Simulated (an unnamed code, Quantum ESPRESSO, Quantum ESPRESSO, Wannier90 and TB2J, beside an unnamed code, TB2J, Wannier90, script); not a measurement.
# free-standing triangular Pd monolayer, spacing 3.069 A: exchange couplings from Wannier functions

How far can couplings from a Wannier model of free-standing triangular Pd monolayer, spacing 3.069 A be trusted?

Calculated with Quantum ESPRESSO, Wannier90 and TB2J, beside the unnamed code; PBEsol, plane waves, collinear spins.

In doubt: a PseudoDojo file used here is known to give poor structures and forces, which bears on pressures, cells, forces and phonons.

### 1. The structure

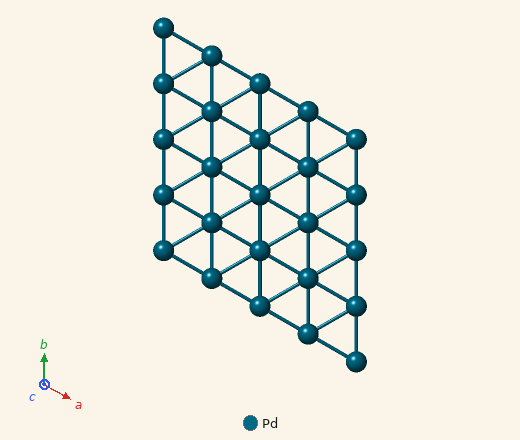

Start, viewed from above; palladium blue. 4×4×1 cells are drawn. Some periodic images of atoms are drawn too.

The cell holds 1 atom: 1 Pd. Cell: a = 3.069 Å, b = 3.069 Å, c = 14.000 Å, α = 90.0°, β = 90.0°, γ = 120.0°. model lattice. Vacuum lies along c.

 

### 2. Self-consistent run

Isotropic couplings come from the two spin channels of a collinear state, so this run has no spin–orbit coupling. It also sets the energy scale for the windows.

Starting order: parallel moments.

Contents of scf.in:

```
&control
  calculation = 'scf', prefix = 'w', outdir = './tmp', pseudo_dir = './pseudo'
/
&system
  ibrav = 0, nat = 1, ntyp = 1
  ecutwfc = 70
  occupations = 'smearing', smearing = 'fd', degauss = 0.003675
  nbnd = 16
  nspin = 2
  starting_magnetization(1) = 0.050
/
&electrons
  conv_thr = 1e-09, mixing_beta = 0.4, mixing_mode = 'plain', electron_maxstep = 100
/
CELL_PARAMETERS angstrom
 3.06900000 0.00000000 0.00000000
 -1.53450000 2.65783200 0.00000000
 0.00000000 0.00000000 14.00000000
ATOMIC_SPECIES
 Pd 1.0 Pd.upf
ATOMIC_POSITIONS crystal
 Pd 0.00000000 0.00000000 0.50000000
K_POINTS automatic
 8 8 1 0 0 0
```

Started as:

```console
$ OMP_NUM_THREADS=1 mpirun -n 4 pw.x -nk 4 -in scf.in > scf.out
```

Numbers of over 12 decimals in the logs are rounded to 6 here.

Log:

```text
[excerpt: banner, timings and solver notes left out]
Program PWSCF v.7.5 starts
     bravais-lattice index     =            0
     lattice parameter (alat)  =       5.7996  a.u.
     unit-cell volume          =     770.6356 (a.u.)^3
     number of atoms/cell      =            1
     number of atomic types    =            1
     number of electrons       =        18.00
     number of Kohn-Sham states=           16
     kinetic-energy cutoff     =      70.0000  Ry
     charge density cutoff     =     280.0000  Ry
     scf convergence threshold =      1.0E-09
     mixing beta               =       0.4000
     number of iterations used =            8  plain     mixing
     Exchange-correlation= PBESOL
                           (   1   4  10   8   0   0   0)
     celldm(1)=   5.799569  celldm(2)=   0.000000  celldm(3)=   0.000000
     celldm(4)=   0.000000  celldm(5)=   0.000000  celldm(6)=   0.000000
     crystal axes: (cart. coord. in units of alat)
               a(1) = (   1.000000   0.000000   0.000000 )
               a(2) = (  -0.500000   0.866025   0.000000 )
               a(3) = (   0.000000   0.000000   4.561746 )
     reciprocal axes: (cart. coord. in units 2 pi/alat)
               b(1) = (  1.000000  0.577350 -0.000000 )
               b(2) = (  0.000000  1.154701  0.000000 )
               b(3) = (  0.000000 -0.000000  0.219214 )
     PseudoPot. # 1 for Pd read from file:
     ./pseudo/Pd.upf
     Pseudo is Norm-conserving + core correction, Zval = 18.0
     Generated using ONCVPSP code by D. R. Hamann
     atomic species   valence    mass     pseudopotential
     Pd               18.00     1.00000     Pd( 1.00)
     Starting magnetic structure
     atomic species   magnetization
     Pd              0.050
     24 Sym. Ops., with inversion, found
   Cartesian axes
     site n.     atom                  positions (alat units)
         1        Pd     tau(   1) = (   0.0000000   0.0000000   2.2808732  )
     number of k points=    10  Fermi-Dirac smearing, width (Ry)=  0.0037
                       cart. coord. in units 2pi/alat
        k(    1) = (   0.0000000   0.0000000   0.0000000), wk =   0.0156250
        k(    2) = (   0.0000000   0.1443376   0.0000000), wk =   0.0937500
        k(    3) = (   0.0000000   0.2886751   0.0000000), wk =   0.0937500
        k(    4) = (   0.0000000   0.4330127   0.0000000), wk =   0.0937500
        k(    5) = (   0.0000000  -0.5773503   0.0000000), wk =   0.0468750
        k(    6) = (   0.1250000   0.2165063   0.0000000), wk =   0.0937500
[... cut ...]
   -85.1901 -51.1007 -51.0421 -50.7313  -4.8219  -3.7945  -2.9111  -2.7713
    -2.4468  -1.1785   3.8414   5.5318   5.9809   7.1795   7.5041   9.5655
          k = 0.0000-0.5774 0.0000 (  7622 PWs)   bands (ev):
   -85.1890 -51.1142 -51.0455 -50.7297  -4.9335  -3.9355  -2.8085  -2.7585
    -2.1874   0.7159   3.0075   5.3440   7.3765   8.0930   8.3145   9.4171
          k = 0.1250 0.2165 0.0000 (  7611 PWs)   bands (ev):
   -85.1937 -51.0571 -51.0328 -50.7361  -4.5984  -4.0065  -3.2388  -3.1052
    -2.7519  -2.6800   1.6836   3.9477   5.1777   5.5837   8.7433   9.2871
          k = 0.1250 0.3608 0.0000 (  7615 PWs)   bands (ev):
   -85.1909 -51.0865 -51.0444 -50.7324  -4.4532  -3.6218  -3.5411  -2.8294
    -2.7715  -1.5473   3.2064   5.2437   6.5544   6.8157   7.7612  10.0841
          k = 0.1250 0.5052 0.0000 (  7633 PWs)   bands (ev):
   -85.1890 -51.1070 -51.0527 -50.7297  -4.6719  -3.8372  -2.9380  -2.8708
    -2.6277   0.5886   4.1094   5.0953   7.2249   8.0521   8.7583   8.9707
          k = 0.2500 0.4330 0.0000 (  7620 PWs)   bands (ev):
   -85.1890 -51.0971 -51.0627 -50.7297  -4.1591  -3.7000  -3.5433  -3.1058
    -2.7167   0.5227   4.9212   6.0660   6.9110   6.9866   8.1998   8.4642
          k = 0.2500 0.5774 0.0000 (  7630 PWs)   bands (ev):
   -85.1882 -51.0980 -51.0738 -50.7286  -4.1309  -3.6695  -3.3434  -3.2783
    -2.7660   2.9378   3.4668   6.1379   6.5455   8.1993   9.1339   9.2777
     the Fermi energy is    -2.6504 ev
!    total energy              =    -269.55939324 Ry
     estimated scf accuracy    <          1.9E-10 Ry
     smearing contrib. (-TS)   =      -0.00255345 Ry
     internal energy E=F+TS    =    -269.55683979 Ry
     The total energy is F=E-TS. E is the sum of the following terms:
     one-electron contribution =    -600.02713070 Ry
     hartree contribution      =     298.43373102 Ry
     xc contribution           =     -40.73696552 Ry
     ewald contribution        =      72.77352541 Ry
     total magnetization       =     0.49 Bohr mag/cell
     absolute magnetization    =     0.50 Bohr mag/cell
     convergence has been achieved in  12 iterations
     XML data file, charge density, pseudopotentials, collected wavefunctions
     Called by init_run:
     Called by electrons:
     Called by c_bands:
     Called by *egterg:
     Called by h_psi:
                                        0.00s GPU  (     219 calls)
     General routines
     Parallel routines
=------------------------------------------------------------------------------=
   JOB DONE.
=------------------------------------------------------------------------------=
=------------------------------------------------------------------------------=
   JOB DONE.
=------------------------------------------------------------------------------=
```

Elapsed: 10 s, on 4 MPI ranks of Intel Xeon Platinum 8488C (Sapphire Rapids), shared host.

Numbers from this step:

```
Fermi energy           : -2.650 eV
magnetization          : 0.49 μB
absolute magnetization : 0.5 μB
```

Spin moment in the sphere by atom:

```tsv
atom	spin moment in the sphere (μB)
Pd1	0.476
```

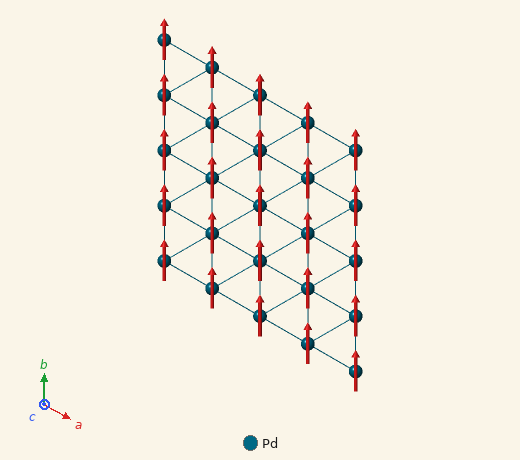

Spin moment in the sphere as arrows, the longest 0.476 μB. Up and down stand for the sign. Arrows give size and sign along the axis of quantisation, drawn up and down the page. 4×4×1 cells are drawn. Some periodic images of atoms are drawn too.

The run ends ferromagnetic, in the typed pattern.

### 3. States on the Wannier mesh

This interface needs every point of a uniform mesh, without symmetry, and many empty states for the outer window.

Contents of nscf.in:

```
&control
  calculation = 'nscf', prefix = 'w', outdir = './tmp', pseudo_dir = './pseudo', verbosity = 'low'
/
&system
  ibrav = 0, nat = 1, ntyp = 1
  ecutwfc = 70
  occupations = 'smearing', smearing = 'fd', degauss = 0.003675
  nbnd = 45
  nspin = 2
  starting_magnetization(1) = 0.050
  nosym = .true., noinv = .true.
/
&electrons
  conv_thr = 1e-09, mixing_beta = 0.4, mixing_mode = 'plain', electron_maxstep = 100, diago_full_acc = .true.
/
CELL_PARAMETERS angstrom
 3.06900000 0.00000000 0.00000000
 -1.53450000 2.65783200 0.00000000
 0.00000000 0.00000000 14.00000000
ATOMIC_SPECIES
 Pd 1.0 Pd.upf
ATOMIC_POSITIONS crystal
 Pd 0.00000000 0.00000000 0.50000000
K_POINTS crystal
25
 0.0000000000 0.0000000000 0.0000000000 0.04000000
 0.0000000000 0.2000000000 0.0000000000 0.04000000
 0.0000000000 0.4000000000 0.0000000000 0.04000000
 ... (the rest of the uniform mesh)
```

Started as:

```console
$ OMP_NUM_THREADS=1 mpirun -n 4 pw.x -nk 4 -in nscf.in > nscf.out
```

Log:

```text
[excerpt: banner, timings and solver notes left out]
[banner, memory and clock lines left out]
     bravais-lattice index     =            0
     lattice parameter (alat)  =       5.7996  a.u.
     unit-cell volume          =     770.6356 (a.u.)^3
     number of atoms/cell      =            1
     number of atomic types    =            1
     number of electrons       =        18.00
     number of Kohn-Sham states=           45
     kinetic-energy cutoff     =      70.0000  Ry
     charge density cutoff     =     280.0000  Ry
[...]
-2.7627  -1.1899   3.4603   5.4671   6.7898   7.0376   8.1195   8.8902
    10.3360  10.6943  12.1420  12.2774  13.9645  13.9804  15.3141  15.3244
    15.4096  15.4871  15.7140  16.1225  18.8015  18.8423  19.0345  19.2037
    20.4478  21.9274  22.4025  22.6346  23.4836  23.7866  23.8908  24.6268
    24.8642  25.3569  26.6136  26.8747  27.7415
     the Fermi energy is    -2.6467 ev
     (compare with:    -2.6504 eV, computed in scf)
     XML data file, pseudopotentials, collected wavefunctions
                                        0.00s GPU  (     661 calls)
                                        0.00s GPU  (     661 calls)
```

Wall time 43 s (4 MPI ranks).

### 4. The interface to Wannier90, spin up

Overlaps and projections are written for Wannier90; the same call with spin_component = 'down' serves the other channel.

Contents of pw2wan.in:

```
&inputpp
  outdir = './tmp', prefix = 'w', seedname = 'w_up'
  write_mmn = .true., write_amn = .true., spin_component = 'up'
/
```

Started as:

```console
$ OMP_NUM_THREADS=1 mpirun -n 4 pw2wannier90.x -in pw2wan.in > pw2wannier90_up.out
```

Log:

```text
[excerpt: banner, timings and solver notes left out]
[banner, memory and clock lines left out]
     Reading nscf_save data
     ./tmp/w.save/
     IMPORTANT: XC functional enforced from input :
     Exchange-correlation= PBESOL
                           (   1   4  10   8   0   0   0)
     Any further DFT definition will be discarded
     Please, verify this is what you really want
     Reading collected, re-writing distributed wavefunctions
      Spin CASE ( up )
  Wannier mode is: standalone
  -----------------
  *** Reading nnkp
  -----------------
[...]
[... cut ...]
    0.000000    0.000000    2.280873  2  4  1    1.000000
    0.000000    0.000000    2.280873  2  5  1    1.000000
  Reading data about k-point neighbours
  All neighbours are found
  Opening pp-files
  *** Compute  A projections
  Number of local k points =       50
  AMN calculated
  ---------------
  *** Compute  M
  ---------------
  Number of local k points =       50
  MMN calculated
  *** Orbital terms are not computed
  *** SHC terms are not computed
  ----------------
  *** Write bands
  ----------------
  *** Plot info is not printed
  *** Parity info is not printed
  ------------
  *** Stop pp
  ------------
     Internal routines:
     Internal routines:
```

It took 6 s on 4 MPI ranks.

### 5. Subspace and localisation, spin up

Wannier90 first disentangles the subspace, then fixes the gauge.

Contents of w_up.win:

```
num_wann = 9
num_bands = 41
exclude_bands = 1-4
dis_win_max = 25.72
dis_froz_max = 0.35
dis_num_iter = 200
dis_conv_tol = 1e-7
dis_mix_ratio = 0.8
num_iter = 100
conv_tol = 1e-6
conv_window = 4
num_print_cycles = 50
guiding_centres = true
write_hr = true
write_xyz = true
begin projections
f=0.000000,0.000000,0.500000:s;p;d
end projections
begin unit_cell_cart
ang
 3.06900000 0.00000000 0.00000000
 -1.53450000 2.65783200 0.00000000
 0.00000000 0.00000000 14.00000000
end unit_cell_cart
begin atoms_frac
Pd 0.00000000 0.00000000 0.50000000
end atoms_frac
mp_grid = 5 5 1
begin kpoints
 0.0000000000 0.0000000000 0.0000000000
 0.0000000000 0.2000000000 0.0000000000
 0.0000000000 0.4000000000 0.0000000000
 ... (the rest of the uniform mesh)
end kpoints
```

Started as:

```console
$ OMP_NUM_THREADS=1 mpirun -n 4 wannier90.x w_up > wannier90_up.out
```

Log:

```text
[excerpt: banners, tables of k-points and intermediate centres left out]
                                    SYSTEM
                                    ------
                              Lattice Vectors (Ang)
                    a_1     3.069000   0.000000   0.000000
                    a_2    -1.534500   2.657832   0.000000
                    a_3     0.000000   0.000000  14.000000
                   Unit Cell Volume:     114.19641  (Ang^3)
                        Reciprocal-Space Vectors (Ang^-1)
                    b_1     2.047307   1.182013  -0.000000
[...]
 All done: wannier90 exiting
```

Read from the output:

```yaml
gauge_invariant_spread: 7.968 Å²
diagonal_spread: 0.5670 Å²
off_diagonal_spread: 6.733 Å²
total_spread: 15.27 Å²
```

Interpolated by postw90 (geninterp) along a path through the zone, the model misses the run's bands near the Fermi energy by 76 meV r.m.s. (441 meV at most).

### 6. Subspace and localisation, spin down

w_dn.win is the same file as w_up.win; the overlaps are those of the other spin channel.

Started as:

```console
$ OMP_NUM_THREADS=1 mpirun -n 4 wannier90.x w_dn > wannier90_dn.out
```

Log:

```text
[excerpt: banners, tables of k-points and intermediate centres left out]
                                    SYSTEM
                                    ------
                              Lattice Vectors (Ang)
                    a_1     3.069000   0.000000   0.000000
                    a_2    -1.534500   2.657832   0.000000
                    a_3     0.000000   0.000000  14.000000
                   Unit Cell Volume:     114.19641  (Ang^3)
                        Reciprocal-Space Vectors (Ang^-1)
                    b_1     2.047307   1.182013  -0.000000
[...]
 All done: wannier90 exiting
```

Numbers from this step:

| Quantity | Value |
| --- | --- |
| gauge-invariant spread | 8.106 Å² |
| diagonal spread | 0.008480 Å² |
| off-diagonal spread | 2.480 Å² |
| total spread | 10.59 Å² |

Interpolated by postw90 (geninterp) along a path through the zone, the model misses the run's bands near the Fermi energy by 8.6 meV r.m.s. (38 meV at most).

### 7. Couplings by TB2J, mesh 9×9×1

TB2J builds Green's functions from the two spin models and rotates the on-site exchange splitting of each magnetic atom.

Started as:

```console
$ OMP_NUM_THREADS=1 wann2J.py --posfile POSCAR --efermi -2.6504 --kmesh 9 9 1 --elements Pd --prefix_up w_up --prefix_down w_dn --emin -4.3 --nz 60 --rcut 8 --np 1 --output_path TB2J_results > tb2j.out
```

Log:

```text
TB2J version 0.9.22
Copyright (C) 2018-2026  TB2J group.
This software is distributed with the 2-Clause BSD License, without any warranty. For more details, see the LICENSE file delivered with this software.
Reading atomic structure from file ./POSCAR.
Reading Wannier90 hamiltonian: spin up.
Reading Wannier90 hamiltonian: spin down.
Starting to calculate exchange.
Using CPU for calculation.
starting to prepare eigenvalues and eigenvectors for 81 k-points...
Finished preparing eigenvalues and eigenvectors.
starting to prepare eigenvalues and eigenvectors for 81 k-points...
Finished preparing eigenvalues and eigenvectors.
A gap is found at -6.760809, set emin to it.
Green's function Calculation started.
All calculation finished. The results are in TB2J_results directory.
```

exchange.out, its first lines:

```text
==========================================================================================
Information:
Exchange parameters generated by TB2J 0.9.22
 Input from collinear Wannier90 data.
 Tight binding data from ./.
 Prefix of wannier function files:w_up and w_dn.
Warning: Please check if the noise level of Wannier function Hamiltonian to make sure it is much smaller than the exchange values.

Wannier90 WS interpolation: global ndegen Wigner-Seitz weights (scheme 1).

==========================================================================================
Cell (Angstrom):
3.06900000  0.00000000  0.00000000
-1.53450000  2.65783200  0.00000000
0.00000000  0.00000000  14.00000000

==========================================================================================
Atoms:
(Note: charge and magmoms only count the wannier functions.)
Atom number        x             y             z       w_charge  w_magmom
Pd1             0.00000000    0.00000000    7.00000000    8.9069   -0.5273
Total                                                     8.9069   -0.5273

==========================================================================================
Orbitals used in decomposition:
The name of the orbitals for the decomposition:
Pd1 : ['orb_1', 'orb_2', 'orb_3', 'orb_4', 'orb_5', 'orb_6', 'orb_7', 'orb_8', 'orb_9']

==========================================================================================
Exchange:
    i      j          R        J_iso(meV)          vector          distance(A)
----------------------------------------------------------------------------------------
   Pd1   Pd1   ( -1,   0,   0) 19.8622   (-3.069,  0.000,  0.000)  3.069
J_iso: 19.8622
Combined J tensor (meV) [J = Jiso*I + DMI_antisymmetric + Jani_symmetric]:
[[19.862  0.     0.   ]
 [ 0.    19.862  0.   ]
 [ 0.     0.    19.862]]
----------------------------------------------------------------------------------------
   Pd1   Pd1   (  1,   0,   0) 19.8622   ( 3.069,  0.000,  0.000)  3.069
J_iso: 19.8622
Combined J tensor (meV) [J = Jiso*I + DMI_antisymmetric + Jani_symmetric]:
[[19.862  0.     0.   ]
 [ 0.    19.862  0.   ]
 [ 0.     0.    19.862]]
----------------------------------------------------------------------------------------
   Pd1   Pd1   ( -1,  -1,   0) -20.4019   (-1.534, -2.658,  0.000)  3.069
J_iso: -20.4019
Combined J tensor (meV) [J = Jiso*I + DMI_antisymmetric + Jani_symmetric]:
[[-20.402   0.      0.   ]
 [  0.    -20.402   0.   ]
 [  0.      0.    -20.402]]
----------------------------------------------------------------------------------------
   Pd1   Pd1   (  0,  -1,   0) 23.5097   ( 1.534, -2.658,  0.000)  3.069
J_iso: 23.5097
Combined J tensor (meV) [J = Jiso*I + DMI_antisymmetric + Jani_symmetric]:
[[23.51  0.    0.  ]
 [ 0.   23.51  0.  ]
 [ 0.    0.   23.51]]
----------------------------------------------------------------------------------------
```

### 8. Outcome

| Item | Value |
| --- | --- |
| exchange couplings | none taken |

In words: The Wannier model misses the run's bands near the Fermi energy by more than the limits of 50 meV r.m.s. or 400 meV, so its couplings aren't taken.

[Logs and program files are shortened in this print: banners, set-up blocks, solver, clock and traceback lines can be left out without a mark of their own.]

[Logs are printed without paths, hosts, clocks, repeated set-up lines and the standing remarks that a program may print on its own settings, such as how far it seeks lower states.]

[Hosts, paths, dates, database ids (printed as entryN), source tags and the programs' standing remarks are cut or masked in the printed files.]

[Where a cell is said to come from a database of computed structures, the database is the Materials Project.]

[Lattice constants of own cells that a recipe calls measured were typed without a cited source.]
